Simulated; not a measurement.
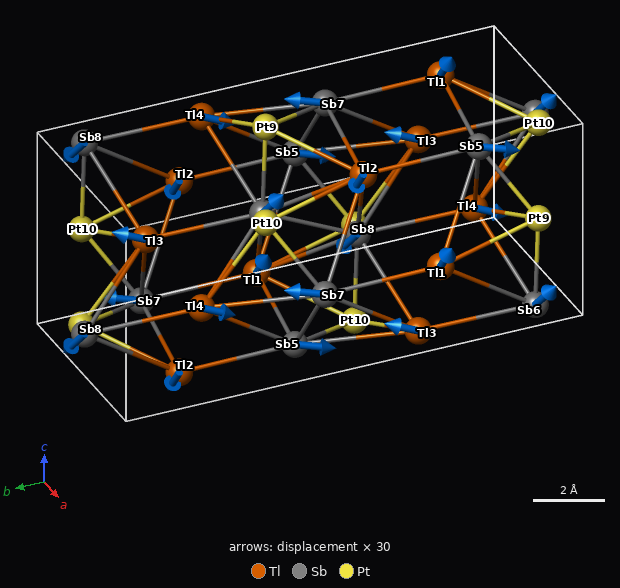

A relaxation of a crystal of Tl2Sb2Pt (built on the Sr2I2O-15 type type). The starting structure is drawn; blue arrows show the displacements (the part carried along by the change of the cell is left out), 30 times their true length.

The picture is a ball-and-stick view of the conventional cell (2 times the calculation's cell), seen from a free direction. Lengths and directions refer to the drawn axes.

These are results of DFT, r2SCAN+rVV10, plane waves, PAW, not measurements. Set-up: plane-wave cutoff 500 eV; k-point mesh 4 × 4 × 4; occupations fermi dirac; smearing width 0.03 eV; no spin polarisation; cell and atoms relaxed; force threshold 0.01 eV/Å; at most 120 steps.

> What happened in the run?

The largest moves relative to the cell, 0.040 Å, are those of Sb5, Sb6, Sb7 and Sb8. Sb8 goes along [2 1 0]. By element the largest moves are Sb 0.040 Å, Tl 0.036 Å, Pt 0.001 Å. The volume changes by +3.5 %, with a 6.015 → 5.985 Å (−0.5 %), b 14.216 → 14.427 Å (+1.5 %), c 6.276 → 6.434 Å (+2.5 %). Among the contacts that change: Tl1–Sb7 3.619 → 3.729 Å, Tl1–Sb5 3.579 → 3.651 Å, Tl1–Pt10 3.180 → 3.219 Å, Tl1–Sb8 3.572 → 3.556 Å. Bond angles that change, for instance: Pt9–Sb5–Pt10 72.3° → 74.7°. The space group stays Ibam (No. 72). After 4 accepted moves (5 points after the start) the energy has fallen by 41.2 meV per cell of the calculation. The largest force component goes from 0.06 to 0.0077 eV/Å. The pressure goes from 0.98 to 0.01 GPa. At 1 point the geometry stayed and the basis and grid were re-selected for the new cell (energy shift of 1.0 meV per cell of the calculation at most each time).

Run time: the r2SCAN+rVV10 relaxation behind this (10 atoms in its input) needed 3.8 min on 4 threads of Arm Neoverse V1, with a peak memory of 2.2 GiB. The command was `dft run input.yaml --threads 4 --pin off --max-ram 4608MiB --backend cpu --events-out ev --progress --plain --runs-dir out`. The host was shared with other jobs. The program was a development build.
